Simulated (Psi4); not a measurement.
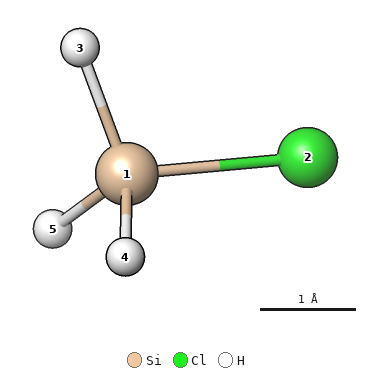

Figure 1. The structure (ball-and-stick view, seen at a tilt; atoms are numbered from 1 in the order of the input). Bond lengths as drawn: Cl–Si 2.01 Å and H–Si 1.46 Å.

## SiH3Cl: single-point calculation

SiH3Cl, multiplicity 3, SMILES [H][Si]([H])([H])Cl, computed with HCTH/120/cc-pV(D+d)Z, UKS (Psi4 1.11).

The run did not end well. The geometry is that of the parent species in another charge or spin state. The geometry comes from this level: GFN2-xTB.

**Log**
```
Psi4 1.11 release

   => Loading Basis Set <=

    Name: CC-PV(D+D)Z
    Role: ORBITAL
    Keyword: BASIS

         ---------------------------------------------------------
                                   SCF
                              UKS Reference
                        1 Threads,   1525 MiB Core
         ---------------------------------------------------------

  ==> Geometry <==

    Molecular point group: c1
    Full point group: C1

    Geometry (in Angstrom), charge = 0, multiplicity = 3:

       Center              X                  Y                   Z               Mass
    ------------   -----------------  -----------------  -----------------  -----------------
         SI          -0.000036100319     0.000073251282    -1.044736345864    27.976926534650
         CL          -0.000036100319     0.000073251282     0.965459654136    34.968852682000
         H           -0.000036100319     1.384509314381    -1.503155106467     1.007825032230
         H           -1.198776827976    -0.695170337477    -1.499017913200     1.007825032230
         H            1.201067647736    -0.693914035959    -1.495139782260     1.007825032230

  Running in c1 symmetry.

  Rotational constants: A =      2.90331  B =      0.23147  C =      0.23147 [cm^-1]
  Rotational constants: A =  87038.92261  B =   6939.36267  C =   6939.16744 [MHz]
  Nuclear repulsion =   88.098845858526971

  Charge       = 0
  Multiplicity = 3
  Electrons    = 34
  Nalpha       = 18
  Nbeta        = 16

  ==> Algorithm <==

  SCF Algorithm Type is DF.
  DIIS enabled.
  MOM enabled.
  Fractional occupation disabled.
  Guess Type is SAD.
  Energy threshold   = 1.00e-06
  Density threshold  = 1.00e-06
  Integral threshold = 1.00e-12

  ==> Primary Basis <==

  Basis Set: CC-PV(D+D)Z
    Blend: CC-PV(D+D)Z
    Number of shells: 27
    Number of basis functions: 61
    Number of Cartesian functions: 65
    Spherical Harmonics?: true
    Max angular momentum: 2

  ==> DFT Potential <==

   => LibXC <=

    Version 7.1.2

   => Composite Functional: HCTH120 <=

    HCTH120 GGA Exchange-Correlation Functional

    Deriv               =              1
    GGA                 =           TRUE
    Meta                =          FALSE

    Exchange Hybrid     =          FALSE
    MP2 Hybrid          =          FALSE

   => Exchange-Correlation Functionals <=

    1.0000         HCTH/120

   => LibXC Density Thresholds  <==

    XC_GGA_XC_HCTH_120:  1.00E-14

   => Molecular Quadrature <=

    Radial Scheme          =       TREUTLER
    Pruning Scheme         =           NONE
    Nuclear Scheme         =       TREUTLER

    Blocking Scheme        =         OCTREE
    BS radius alpha        =              1
    Pruning alpha          =              1
    Radial Points          =             75
    Spherical Points       =            302
    Total Points           =         107752
    Total Blocks           =            868
    Max Points             =            256
    Max Functions          =             61
    Weights Tolerance      =       1.00E-15

   => Loading Basis Set <=

    Name: (CC-PV(D+D)Z AUX)
    Role: JKFIT
    Keyword: DF_BASIS_SCF

  ==> Integral Setup <==

  DFHelper Memory: AOs need 0.009 GiB; user supplied 0.946 GiB.
  SCF_SUBTYPE=INCORE selected. In-core MEM_DF algorithm will be used.
  Using in-core AOs.

  ==> MemDFJK: Density-Fitted J/K Matrices <==

    J tasked:                   Yes
    K tasked:                    No
    wK tasked:                   No
    Memory [MiB]:               968
    Algorithm:                 Core
    Schwarz Cutoff:           1E-12
    Mask sparsity (%):       0.0000
    Fitting Condition:        1E-10

   => Auxiliary Basis Set <=

  Basis Set: (CC-PV(D+D)Z AUX)
    Blend: CC-PVDZ-JKFIT
    Number of shells: 99
    Number of basis functions: 293
    Number of Cartesian functions: 335
    Spherical Harmonics?: true
    Max angular momentum: 3

  Cached 100.0% of DFT collocation blocks in 0.171 [GiB].

  Minimum eigenvalue in the overlap matrix is 1.2089562966E-02.
  Reciprocal condition number of the overlap matrix is 3.1221756608E-03.
    Using symmetric orthogonalization.

  ==> Pre-Iterations <==

  SCF Guess: Superposition of Atomic Densities via on-the-fly atomic UHF (no occupation information).

   -------------------------
    Irrep   Nso     Nmo
   -------------------------
     A         61      61
   -------------------------
    Total      61      61
   -------------------------

  ==> Iterations <==

                           Total Energy        Delta E     RMS |[F,P]|

   @DF-UKS iter SAD:  -751.48307003268064   -7.51483e+02   0.00000e+00
   @DF-UKS iter   1:  -751.26917618755306    2.13894e-01   6.12545e-03 DIIS/ADIIS
   @DF-UKS iter   2:  -751.02472179228721    2.44454e-01   1.06245e-02 DIIS/ADIIS
   @DF-UKS iter   3:  -751.38354545011555   -3.58824e-01   2.61635e-03 DIIS/ADIIS
   @DF-UKS iter   4:  -751.36801983746363    1.55256e-02   3.16173e-03 DIIS/ADIIS
   @DF-UKS iter   5:  -751.39981791005232   -3.17981e-02   1.36472e-03 DIIS/ADIIS/MOM
   @DF-UKS iter   6:  -751.39713334636951    2.68456e-03   1.58925e-03 DIIS/ADIIS/MOM
   @DF-UKS iter   7:  -751.34275298487228    5.43804e-02   1.17579e-03 DIIS/ADIIS/MOM
   @DF-UKS iter   8:  -747.57675245973724    3.76600e+00   1.13937e-02 DIIS/ADIIS/MOM
   @DF-UKS iter   9:  -747.57697804977045   -2.25590e-04   1.13892e-02 DIIS/ADIIS/MOM
[... 81 lines of further cycles ...]
   @DF-UKS iter  91:  -730.00926358287563   -9.73080e+00   4.13253e-03 DIIS/ADIIS/MOM
   @DF-UKS iter  92:  -720.27738602420038    9.73188e+00   7.56828e-03 DIIS/ADIIS/MOM
   @DF-UKS iter  93:  -719.34919530726802    9.28191e-01   1.05207e-02 DIIS/ADIIS/MOM
   @DF-UKS iter  94:  -719.36889489306850   -1.96996e-02   1.06224e-02 DIIS/ADIIS/MOM
   @DF-UKS iter  95:  -719.37434717950521   -5.45229e-03   1.05736e-02 DIIS/ADIIS/MOM
   @DF-UKS iter  96:  -719.38962832394350   -1.52811e-02   1.05626e-02 DIIS/ADIIS/MOM
   @DF-UKS iter  97:  -719.38681062554326    2.81770e-03   1.05748e-02 DIIS/ADIIS/MOM
   @DF-UKS iter  98:  -719.39081743074644   -4.00681e-03   1.04097e-02 DIIS/ADIIS/MOM
   @DF-UKS iter  99:  -719.37244273184024    1.83747e-02   1.04252e-02 DIIS/ADIIS/MOM
   @DF-UKS iter 100:  -719.38740822620900   -1.49655e-02   1.02159e-02 DIIS/ADIIS/MOM

PsiException: Could not converge SCF iterations in 100 iterations.

  Failed to converge.

psi4.driver.p4util.exceptions.SCFConvergenceError: Could not converge SCF iterations in 100 iterations.

Printing out the relevant lines from the Psithon --> Python processed input file:
    core.IO.set_default_namespace("")
    core.set_global_option("REFERENCE", "uks")
    core.set_global_option("D_CONVERGENCE", 1e-06)
    core.set_global_option("MAXITER", 100)
    core.set_global_option("MOM_START", 5)
--> energy_value = energy("hcth120/cc-pV(D+d)Z")

!-------------------------------------------------------!
!                                                       !
!  Could not converge SCF iterations in 100 iterations. !
!                                                       !
!-------------------------------------------------------!

    Psi4 run time: 0:00:36.55
```

This output came from the following input.

**The input (job.dat)**
```
memory 1600 MB

molecule {
  0 3
  Si
  Cl 1 r2
  H 1 r3 2 a3
  H 1 r4 3 a4 2 d4
  H 1 r5 4 a5 3 d5

  r2 = 2.010196
  r3 = 1.458359
  a3 = 108.3209
  r4 = 1.458326
  a4 = 110.77236
  d4 = 118.46061
  r5 = 1.458469
  a5 = 110.72586
  d5 = -123.30291
  units angstrom
}

set reference uks
set d_convergence 1e-06
set maxiter 100
set mom_start 5

energy_value = energy("hcth120/cc-pV(D+d)Z")
```

Run as:
```bash
psi4 -n 1 job.dat job.out
```

**What the run reported**

- outcome: not converged
- hardware: 1 thread of AMD EPYC (Zen 3), 16 GiB of memory available, shared host
- wall time: 38 s
- peak memory: 0.41 GiB

**Diagnosis**

The run did not converge: “Could not converge SCF iterations in 100 iterations.” Its last values are not results. The record of the run, not the program, notes: occupations held by overlap or a lasting level shift; may not be the lowest state.
